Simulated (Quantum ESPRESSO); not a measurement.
# CoO: single-point calculation

- system: CoO (F-43m, 2 atoms in the cell)
- method: Kohn-Sham DFT of a periodic cell, PBE, DFT+U, PseudoDojo 0.4.1 SR PBE standard, spin-polarised (Quantum ESPRESSO 7.5)

The structure was built on a prototype by a generator; it need not be a known phase.

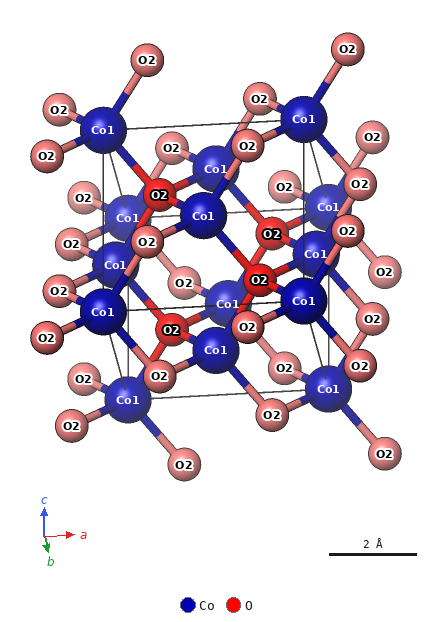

*The structure as given in the input (ball-and-stick view of the cell 4 times as large as that of the calculation, set on its symmetry axes, seen at an oblique angle; neighbours outside the cell are drawn fainter; atoms are numbered from 1 in the order of the input).*

### Input
```
&CONTROL
  calculation = 'scf'
  prefix = 'pwscf'
  outdir = './tmp'
  pseudo_dir = './pseudo'
  tprnfor = .true.
  tstress = .true.
  disk_io = 'nowf'
/
&SYSTEM
  ibrav = 0
  nat = 2
  ntyp = 2
  ecutwfc = 96
  nbnd = 21
  occupations = 'smearing'
  smearing = 'gaussian'
  degauss = 0.00367493
  nspin = 2
  starting_magnetization(1) = 0.1765
  starting_magnetization(2) = 0
  tot_magnetization = 3
/
&ELECTRONS
  conv_thr = 8d-08
  electron_maxstep = 100
  mixing_beta = 0.3
  mixing_ndim = 12
/
ATOMIC_SPECIES
Co    58.9332 Co.upf
O     15.9990 O.upf
CELL_PARAMETERS angstrom
   0.0000000000    2.3436418400    2.3436418400
   2.3436418400    0.0000000000    2.3436418400
   2.3436418400    2.3436418400    0.0000000000
ATOMIC_POSITIONS crystal
Co     0.0000000000    0.0000000000    0.0000000000
O      0.2500000000    0.2500000000    0.2500000000
K_POINTS automatic
4 4 4 0 0 0
HUBBARD {ortho-atomic}
U Co-3d 4.0
```

Machine: 1 thread of Arm Neoverse V2, 24 GiB of memory available, shared host.

Command:
```bash
OMP_NUM_THREADS=1 pw.x -in pw.in > pw.out
```

### What the program printed
```
This program is part of the open-source Quantum ESPRESSO suite
     for quantum simulation of materials; please cite
         "P. Giannozzi et al., J. Phys.:Condens. Matter 21 395502 (2009);
         "P. Giannozzi et al., J. Phys.:Condens. Matter 29 465901 (2017);
         "P. Giannozzi et al., J. Chem. Phys. 152 154105 (2020);
          URL
     in publications or presentations arising from this work. More details at

     Message from routine setup:
     using ibrav=0 with symmetry is DISCOURAGED, use correct ibrav instead

     G-vector sticks info
     --------------------
     sticks:   dense  smooth     PW     G-vecs:    dense   smooth      PW
     Sum        1039    1039    301                22219    22219    3479

     Using Slab Decomposition

     bravais-lattice index     =            0
     lattice parameter (alat)  =       6.2633  a.u.
     unit-cell volume          =     173.7402 (a.u.)^3
     number of atoms/cell      =            2
     number of atomic types    =            2
     number of electrons       =        23.00 (up:  13.00, down:  10.00)
     number of Kohn-Sham states=           21
     kinetic-energy cutoff     =      96.0000  Ry
     charge density cutoff     =     384.0000  Ry
     scf convergence threshold =      8.0E-08
     mixing beta               =       0.3000
     number of iterations used =           12  plain     mixing
     Exchange-correlation= PBE
                           (   1   4   3   4   0   0   0)
     Hubbard projectors: ortho-atomic
     Hubbard parameters of DFT+U (Dudarev formulation) in eV:
     U(Co-3d) =  4.0000

     Internal variables: lda_plus_u =T, lda_plus_u_kind = 0

     Internal variables: orbital_resolved =F, hub_pot_fix =F, apply_U = F

     celldm(1)=   6.263327  celldm(2)=   0.000000  celldm(3)=   0.000000
     celldm(4)=   0.000000  celldm(5)=   0.000000  celldm(6)=   0.000000

     crystal axes: (cart. coord. in units of alat)
               a(1) = (   0.000000   0.707107   0.707107 )
               a(2) = (   0.707107   0.000000   0.707107 )
               a(3) = (   0.707107   0.707107   0.000000 )

     reciprocal axes: (cart. coord. in units 2 pi/alat)
               b(1) = ( -0.707107  0.707107  0.707107 )
               b(2) = (  0.707107 -0.707107  0.707107 )
               b(3) = (  0.707107  0.707107 -0.707107 )

     PseudoPot. # 1 for Co read from file:
     Co.upf
     Pseudo is Norm-conserving + core correction, Zval = 17.0
     Generated using ONCVPSP code by D. R. Hamann
     Using radial grid of 1388 points,  6 beta functions with:
                l(1) =   0
                l(2) =   0
                l(3) =   1
                l(4) =   1
                l(5) =   2
                l(6) =   2

     PseudoPot. # 2 for O  read from file:
     O.upf
     Pseudo is Norm-conserving + core correction, Zval =  6.0
     Generated using ONCVPSP code by D. R. Hamann
     Using radial grid of  936 points,  5 beta functions with:
                l(1) =   0
                l(2) =   0
                l(3) =   1
                l(4) =   1
                l(5) =   2

     atomic species   valence    mass     pseudopotential
     Co               17.00    58.93320     Co( 1.00)
     O                 6.00    15.99900     O ( 1.00)

     Starting magnetic structure
     atomic species   magnetization
     Co              0.176
     O               0.000

     24 Sym. Ops. (no inversion) found

   Cartesian axes

     site n.     atom                  positions (alat units)
         1        Co     tau(   1) = (   0.0000000   0.0000000   0.0000000  )
         2        O      tau(   2) = (   0.3535534   0.3535534   0.3535534  )

     number of k points=     8  Gaussian smearing, width (Ry)=  0.0037
                       cart. coord. in units 2pi/alat
        k(    1) = (   0.0000000   0.0000000   0.0000000), wk =   0.0156250
        k(    2) = (   0.1767767   0.1767767  -0.1767767), wk =   0.1250000
        k(    3) = (  -0.3535534  -0.3535534   0.3535534), wk =   0.0625000
        k(    4) = (   0.3535534   0.0000000   0.0000000), wk =   0.0937500
        k(    5) = (  -0.1767767  -0.5303301   0.5303301), wk =   0.3750000
        k(    6) = (   0.0000000  -0.3535534   0.3535534), wk =   0.1875000
        k(    7) = (  -0.7071068   0.0000000   0.0000000), wk =   0.0468750
        k(    8) = (  -0.7071068   0.3535534   0.0000000), wk =   0.0937500

     Dense  grid:    22219 G-vectors     FFT dimensions: (  40,  40,  40)

     Generating pointlists ...
     new r_m :   0.2526 (alat units)  1.5821 (a.u.) for type    1
     new r_m :   0.2526 (alat units)  1.5821 (a.u.) for type    2

     Initial potential from superposition of free atoms

     starting charge      22.9997, renormalised to      23.0000

     STARTING HUBBARD OCCUPATIONS:

     =================== HUBBARD OCCUPATIONS ===================
     ------------------------ ATOM    1 ------------------------
     Tr[ns(  1)] (up, down, total) =   5.00000  2.00000  7.00000
     Atomic magnetic moment for atom   1 =   3.00000
     SPIN  1
     eigenvalues:
       1.000  1.000  1.000  1.000  1.000
     eigenvectors (columns):
       1.000  0.000  0.000  0.000  0.000
       0.000  1.000  0.000  0.000  0.000
       0.000  0.000  1.000  0.000  0.000
       0.000  0.000  0.000  1.000  0.000
       0.000  0.000  0.000  0.000  1.000
     occupation matrix ns (before diag.):
       1.000  0.000  0.000  0.000  0.000
       0.000  1.000  0.000  0.000  0.000
       0.000  0.000  1.000  0.000  0.000
       0.000  0.000  0.000  1.000  0.000
       0.000  0.000  0.000  0.000  1.000
     SPIN  2
     eigenvalues:
       0.400  0.400  0.400  0.400  0.400
     eigenvectors (columns):
       1.000  0.000  0.000  0.000  0.000
       0.000  1.000  0.000  0.000  0.000
       0.000  0.000  1.000  0.000  0.000
       0.000  0.000  0.000  1.000  0.000
       0.000  0.000  0.000  0.000  1.000
     occupation matrix ns (before diag.):
       0.400  0.000  0.000  0.000  0.000
       0.000  0.400  0.000  0.000  0.000
       0.000  0.000  0.400  0.000  0.000
       0.000  0.000  0.000  0.400  0.000
       0.000  0.000  0.000  0.000  0.400

     Number of occupied Hubbard levels =    7.0000

     Atomic wfc used for Hubbard projectors are orthogonalized

     Starting wfcs are   14 randomized atomic wfcs +    7 random wfcs

     Self-consistent Calculation

     iteration #  1     ecut=    96.00 Ry     beta= 0.30
     Davidson diagonalization with overlap
     ethr =  1.00E-02,  avg # of iterations =  5.9

     =================== HUBBARD OCCUPATIONS ===================
     ------------------------ ATOM    1 ------------------------
     Tr[ns(  1)] (up, down, total) =   4.98621  2.22415  7.21036
     Atomic magnetic moment for atom   1 =   2.76207
     SPIN  1
     eigenvalues:
       0.996  0.996  0.996  0.999  0.999
     eigenvectors (columns):
      -0.000 -0.000 -0.000  0.635 -0.773
      -0.307  0.503 -0.808 -0.000 -0.000
      -0.605  0.552  0.574 -0.000 -0.000
       0.000  0.000  0.000 -0.773 -0.635
       0.735  0.665  0.135  0.000  0.000
     occupation matrix ns (before diag.):
       0.999 -0.000 -0.000  0.000  0.000
      -0.000  0.996 -0.000  0.000  0.000
      -0.000 -0.000  0.996  0.000  0.000
       0.000  0.000  0.000  0.999 -0.000
       0.000  0.000  0.000 -0.000  0.996
     SPIN  2
     eigenvalues:
       0.358  0.358  0.358  0.575  0.575
     eigenvectors (columns):
      -0.000 -0.000 -0.000  0.594 -0.804
      -0.287  0.510 -0.811 -0.000 -0.000
      -0.580  0.581  0.570 -0.000  0.000
       0.000  0.000  0.000 -0.804 -0.594
       0.762  0.634  0.129  0.000 -0.000
     occupation matrix ns (before diag.):
       0.575 -0.000 -0.000  0.000  0.000
      -0.000  0.358 -0.000  0.000  0.000
      -0.000 -0.000  0.358  0.000  0.000
       0.000  0.000  0.000  0.575 -0.000
       0.000  0.000  0.000 -0.000  0.358

     Number of occupied Hubbard levels =    7.2104

     total energy              =    -338.82233681 Ry
     estimated scf accuracy    <       0.35439873 Ry

     total magnetization       =     3.00 Bohr mag/cell
     absolute magnetization    =     3.01 Bohr mag/cell

     iteration #  2     ecut=    96.00 Ry     beta= 0.30
     Davidson diagonalization with overlap
     ethr =  1.54E-03,  avg # of iterations =  2.0

     total energy              =    -338.92585094 Ry
     estimated scf accuracy    <       0.14326397 Ry

     total magnetization       =     3.00 Bohr mag/cell
     absolute magnetization    =     3.00 Bohr mag/cell

     iteration #  3     ecut=    96.00 Ry     beta= 0.30
     Davidson diagonalization with overlap
     ethr =  6.23E-04,  avg # of iterations =  1.0

     total energy              =    -338.95837146 Ry
     estimated scf accuracy    <       0.09835632 Ry

     total magnetization       =     3.00 Bohr mag/cell
     absolute magnetization    =     3.00 Bohr mag/cell

     iteration #  4     ecut=    96.00 Ry     beta= 0.30
     Davidson diagonalization with overlap
     ethr =  4.28E-04,  avg # of iterations =  1.3

     total energy              =    -339.00244993 Ry
     estimated scf accuracy    <       0.06511871 Ry

     total magnetization       =     3.00 Bohr mag/cell
     absolute magnetization    =     3.00 Bohr mag/cell

     iteration #  5     ecut=    96.00 Ry     beta= 0.30
     Davidson diagonalization with overlap
     ethr =  2.83E-04,  avg # of iterations =  1.0

     total energy              =    -339.01109994 Ry
     estimated scf accuracy    <       0.00280697 Ry

     total magnetization       =     3.00 Bohr mag/cell
     absolute magnetization    =     3.00 Bohr mag/cell

     iteration #  6     ecut=    96.00 Ry     beta= 0.30
     Davidson diagonalization with overlap
     ethr =  1.22E-05,  avg # of iterations =  2.5

     total energy              =    -339.01146533 Ry
     estimated scf accuracy    <       0.00024268 Ry

     total magnetization       =     3.00 Bohr mag/cell
     absolute magnetization    =     3.00 Bohr mag/cell

     iteration #  7     ecut=    96.00 Ry     beta= 0.30
     Davidson diagonalization with overlap
     ethr =  1.06E-06,  avg # of iterations =  2.1

     total energy              =    -339.01153970 Ry
     estimated scf accuracy    <       0.00003587 Ry

     total magnetization       =     3.00 Bohr mag/cell
     absolute magnetization    =     3.00 Bohr mag/cell

     iteration #  8     ecut=    96.00 Ry     beta= 0.30
     Davidson diagonalization with overlap
     ethr =  1.56E-07,  avg # of iterations =  1.0

     total energy              =    -339.01154301 Ry
     estimated scf accuracy    <       0.00000413 Ry

     total magnetization       =     3.00 Bohr mag/cell
     absolute magnetization    =     3.00 Bohr mag/cell

     iteration #  9     ecut=    96.00 Ry     beta= 0.30
     Davidson diagonalization with overlap
     ethr =  1.79E-08,  avg # of iterations =  2.0

     total energy              =    -339.01154425 Ry
     estimated scf accuracy    <       0.00000090 Ry

     total magnetization       =     3.00 Bohr mag/cell
     absolute magnetization    =     3.00 Bohr mag/cell

     iteration # 10     ecut=    96.00 Ry     beta= 0.30
     Davidson diagonalization with overlap
     ethr =  3.90E-09,  avg # of iterations =  1.8

     Magnetic moment per site  (integrated on atomic sphere of radius R)
     atom   1 (R=0.253)  charge= 14.3663  magn=  2.5256
     atom   2 (R=0.253)  charge=  5.5518  magn=  0.1860

     End of self-consistent calculation

     =================== HUBBARD OCCUPATIONS ===================
     ------------------------ ATOM    1 ------------------------
     Tr[ns(  1)] (up, down, total) =   4.98367  2.28105  7.26473
     Atomic magnetic moment for atom   1 =   2.70262
     SPIN  1
     eigenvalues:
       0.995  0.995  0.995  0.999  0.999
     eigenvectors (columns):
      -0.000 -0.000 -0.000  0.642 -0.767
      -0.308  0.754 -0.581 -0.000 -0.000
      -0.591  0.326  0.738 -0.000 -0.000
       0.000 -0.000  0.000 -0.767 -0.642
       0.745  0.570  0.345  0.000  0.000
     occupation matrix ns (before diag.):
       0.999 -0.000 -0.000  0.000  0.000
      -0.000  0.995 -0.000  0.000  0.000
      -0.000 -0.000  0.995  0.000  0.000
       0.000  0.000  0.000  0.999 -0.000
       0.000  0.000  0.000 -0.000  0.995
     SPIN  2
     eigenvalues:
       0.099  0.099  0.099  0.991  0.991
     eigenvectors (columns):
       0.000  0.000  0.000 -0.648  0.762
       0.309 -0.312 -0.899  0.000  0.000
       0.635 -0.636  0.439  0.000 -0.000
      -0.000 -0.000 -0.000  0.762  0.648
      -0.708 -0.706  0.001 -0.000 -0.000
     occupation matrix ns (before diag.):
       0.991 -0.000 -0.000  0.000  0.000
      -0.000  0.099 -0.000  0.000  0.000
      -0.000 -0.000  0.099  0.000  0.000
       0.000  0.000  0.000  0.991 -0.000
       0.000  0.000  0.000 -0.000  0.099

     Number of occupied Hubbard levels =    7.2647

 ------ SPIN UP ------------

          k = 0.0000 0.0000 0.0000 (  2733 PWs)   bands (ev):

   -87.3454 -50.7037 -50.7037 -50.7037  -9.2248   2.4972   2.4972   2.4972
     5.1462   5.1462   8.7377   8.7377   8.7377   9.3795  22.6518  22.6518
    22.6518  28.2807  28.2807  28.2807  28.7046

          k = 0.1768 0.1768-0.1768 (  2764 PWs)   bands (ev):

   -87.3451 -50.7094 -50.7046 -50.7046  -8.9971   2.5150   2.7184   2.7184
     5.0707   5.0707   6.6976   8.3994   8.3994  11.8213  19.0937  22.6581
    22.6581  26.1498  27.4464  27.4464  33.4732

          k =-0.3536-0.3536 0.3536 (  2788 PWs)   bands (ev):

   -87.3451 -50.7151 -50.7055 -50.7055  -8.7706   2.9246   2.9246   3.2964
     4.6007   5.0819   5.0819   8.0019   8.0019  14.5783  16.0211  22.1090
    22.1090  25.6439  29.2467  29.2467  32.9493

          k = 0.3536 0.0000 0.0000 (  2786 PWs)   bands (ev):

   -87.3449 -50.7093 -50.7059 -50.7059  -8.9243   2.3591   2.9225   2.9225
     4.6566   5.2696   7.3222   7.7647   7.7647  12.2199  20.0874  21.7381
    22.2988  22.2988  31.0568  31.7388  32.7576

          k =-0.1768-0.5303 0.5303 (  2763 PWs)   bands (ev):

   -87.3447 -50.7134 -50.7085 -50.7068  -8.7076   2.8162   3.2394   3.4401
     4.6169   5.1522   5.2724   7.2322   7.3792  14.7736  17.5214  19.7328
    22.3118  24.4387  31.3315  31.3712  32.4517

          k = 0.0000-0.3536 0.3536 (  2754 PWs)   bands (ev):

   -87.3448 -50.7120 -50.7087 -50.7055  -8.7795   2.8728   3.0253   3.0808
     4.8875   4.9357   5.7971   6.9722   8.0837  14.3122  18.2124  18.9832
    22.7197  27.0820  27.5420  31.5840  32.3669

          k =-0.7071 0.0000 0.0000 (  2778 PWs)   bands (ev):

   -87.3445 -50.7149 -50.7081 -50.7081  -8.6309   2.7146   3.6212   3.6212
     3.9525   5.3948   6.5082   6.5181   6.5181  14.0493  18.3623  20.0054
    22.6529  22.6529  29.2176  33.4658  35.9413

          k =-0.7071 0.3536 0.0000 (  2740 PWs)   bands (ev):

   -87.3444 -50.7123 -50.7109 -50.7082  -8.6424   3.0011   3.3799   4.1333
     4.3358   4.6912   5.7021   5.8956   7.2989  15.7814  18.2652  19.3125
    19.8201  26.5749  29.0270  32.0541  32.6444

 ------ SPIN DOWN ----------

          k = 0.0000 0.0000 0.0000 (  2733 PWs)   bands (ev):

   -84.5968 -47.7819 -47.7819 -47.7819  -8.8867   5.8933   5.8933   5.8933
     6.7961   6.7961  10.0580  13.1491  13.1491  13.1491  23.1457  23.1457
    23.1457  29.1922  29.1922  29.1922  29.1925

          k = 0.1768 0.1768-0.1768 (  2764 PWs)   bands (ev):

   -84.5963 -47.7885 -47.7829 -47.7829  -8.6058   4.7161   5.6542   5.6542
     7.1391   7.1391  11.8281  12.8378  12.8378  12.8880  19.6832  23.3213
    23.3213  26.9693  27.9699  27.9699  34.1219

          k =-0.3536-0.3536 0.3536 (  2788 PWs)   bands (ev):

   -84.5956 -47.7953 -47.7840 -47.7840  -8.3079   3.9703   5.4254   5.4254
     7.5411   7.5411  11.4066  12.4657  12.4657  15.1358  16.9991  22.8661
    22.8661  26.3574  29.6844  29.6844  33.6137

          k = 0.3536 0.0000 0.0000 (  2786 PWs)   bands (ev):

   -84.5963 -47.7885 -47.7844 -47.7844  -8.5169   4.2907   5.9013   5.9013
     6.9394   7.0869  12.2163  12.6028  12.6028  12.8840  20.8989  22.3686
    22.8915  22.8915  31.6573  32.0672  33.5478

          k =-0.1768-0.5303 0.5303 (  2763 PWs)   bands (ev):

   -84.5958 -47.7932 -47.7873 -47.7855  -8.2232   3.9604   5.2520   5.6210
     7.3797   7.6630  11.0263  12.1036  12.2309  15.8000  18.3532  20.4341
    23.0123  25.0089  31.7806  31.9205  33.1167

          k = 0.0000-0.3536 0.3536 (  2754 PWs)   bands (ev):

   -84.5959 -47.7917 -47.7875 -47.7840  -8.3173   4.3704   5.0673   5.4588
     7.4782   7.4921  11.3542  12.1585  12.4741  15.2302  19.0102  19.6384
    23.5477  27.6996  27.9271  32.3018  32.9344

          k =-0.7071 0.0000 0.0000 (  2778 PWs)   bands (ev):

   -84.5958 -47.7950 -47.7870 -47.7870  -8.1375   3.3994   5.9291   5.9291
     7.0852   7.7867  10.4866  12.0157  12.0157  15.5794  19.2266  20.3727
    23.3276  23.3276  29.8827  33.7264  36.4744

          k =-0.7071 0.3536 0.0000 (  2740 PWs)   bands (ev):

   -84.5957 -47.7920 -47.7899 -47.7871  -8.1276   4.0893   4.7792   5.7826
     7.3249   7.9322  10.5178  11.9724  11.9761  17.2057  19.1936  19.6970
    20.4168  27.3894  29.3444  32.5307  33.1553

     the spin up/dw Fermi energies are     9.0606    9.6700 ev

!    total energy              =    -339.01154442 Ry
     estimated scf accuracy    <       0.00000007 Ry
     smearing contrib. (-TS)   =      -0.00000000 Ry
     internal energy E=F+TS    =    -339.01154442 Ry

     The total energy is F=E-TS. E is the sum of the following terms:
     one-electron contribution =    -197.72019422 Ry
     hartree contribution      =     109.78774741 Ry
     xc contribution           =     -64.42960980 Ry
     ewald contribution        =    -186.69388141 Ry
     Hubbard energy            =       0.04439360 Ry

     total magnetization       =     3.00 Bohr mag/cell
     absolute magnetization    =     3.00 Bohr mag/cell

     convergence has been achieved in  10 iterations

     Forces acting on atoms (cartesian axes, Ry/au):

     atom    1 type  1   force =     0.00000000    0.00000000    0.00000000
     atom    2 type  2   force =     0.00000000   -0.00000000   -0.00000000

     Total force =     0.000000     Total SCF correction =     0.000000

     Computing stress (Cartesian axis) and pressure

          total   stress  (Ry/bohr**3)                   (kbar)     P=      -33.32
  -0.00022652  -0.00000000  -0.00000000          -33.32       -0.00       -0.00
  -0.00000000  -0.00022652  -0.00000000           -0.00      -33.32       -0.00
  -0.00000000  -0.00000000  -0.00022652           -0.00       -0.00      -33.32

=------------------------------------------------------------------------------=
   JOB DONE.
=------------------------------------------------------------------------------=
```

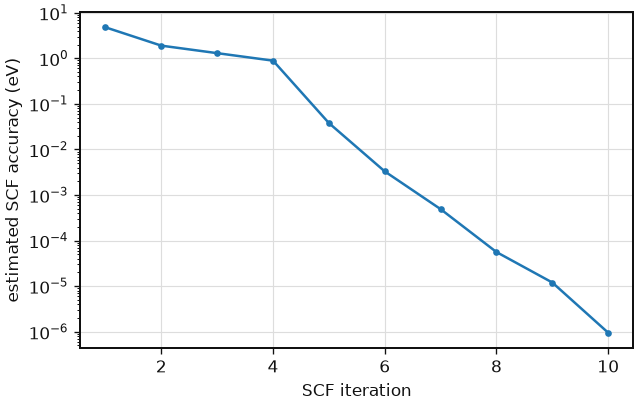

*Convergence of the self-consistent field: estimated SCF accuracy against the iteration.*

The field takes 10 iterations in all.

### Results in brief

```json
{"quantity": "outcome", "value": "converged"}
{"quantity": "space group (tolerance 0.01 Å)", "value": "F-43m (216)"}
{"quantity": "electrons treated", "value": "23"}
{"quantity": "free energy", "value": "−4612.4870 eV"}
{"quantity": "net moment of the cell (fixed by the input)", "value": "3.00 μB"}
{"quantity": "integrated absolute moment", "value": "3.00 μB"}
{"quantity": "pressure", "value": "−3.33 GPa"}
{"quantity": "largest force (length of the vector)", "value": "under 0.001 eV/Å"}
{"quantity": "wall time", "value": "12 s"}
{"quantity": "peak memory", "value": "0.08 GiB"}
```

### Remarks

Points of doubt noted for this run: coarse mesh. The k-point mesh is coarse for a cell of this size, so the results may not be converged.
